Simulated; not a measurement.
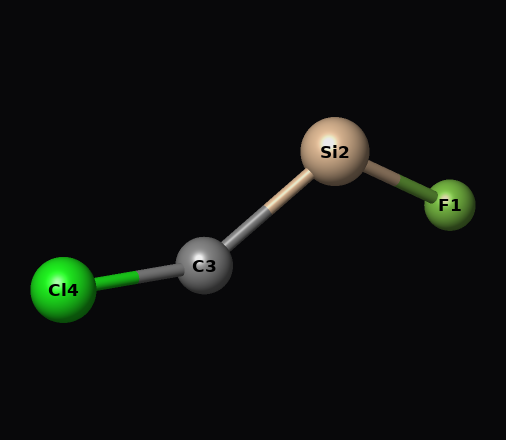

Atoms carry their numbers in the input. The geometry was computed by an optimisation with PBE-D4/def2-SVP. No frequency run is at hand to confirm it as a minimum.

### Describe the coordination of atom 2.

Si2 has 2 neighbours (F1 at 1.65, C3 at 1.74 Å); the arrangement is bent.

### How are the neighbours of atom 3 arranged?

C3 has 2 neighbours (Si2 at 1.74, Cl4 at 1.65 Å); the arrangement is bent.

### What is the dihedral angle F1–Si2–C3–Cl4?

180° in size, that is anti.

Timing: the calculation behind this (4 atoms in its input) took 13 s of wall time on 2 threads of Arm Neoverse V2. The host was shared with other jobs. The program was a development build.
